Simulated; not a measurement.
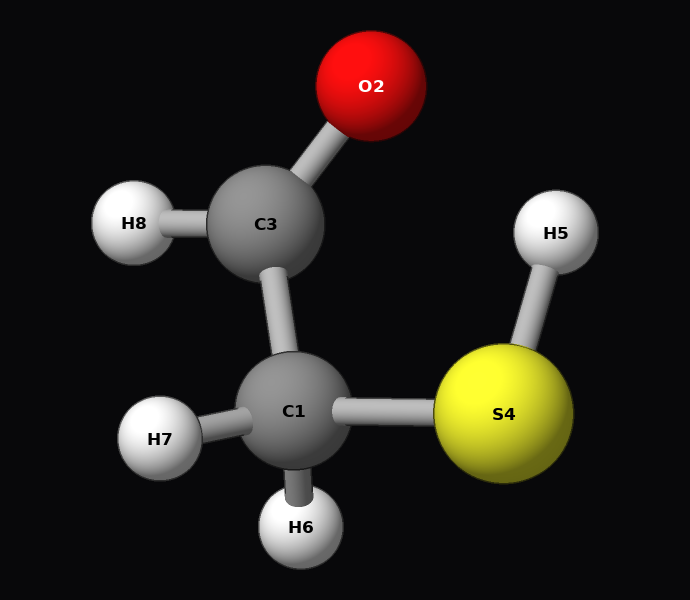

The questions are on Mulliken charges. Computed geometry: PBE-D4/def2-SVP optimisation. No frequency run is at hand to confirm it as a minimum. Properties computed with RKS PBE-D4/def2-SVP.

Give the Mulliken charges atom by atom.

| atom | value (e) |
| --- | --- |
| C1 | −0.12 |
| O2 | −0.16 |
| C3 | 0.09 |
| S4 | −0.11 |
| H5 | 0.10 |
| H6 | 0.09 |
| H7 | 0.09 |
| H8 | 0.03 |

Mulliken values depend strongly on the basis set and can even reverse the polarity of a bond.

A run of the calculation behind this (8 atoms in its input) took 33 s (wall time) on 2 threads of Arm Neoverse V2. The host was shared with other jobs. The program was a development build.
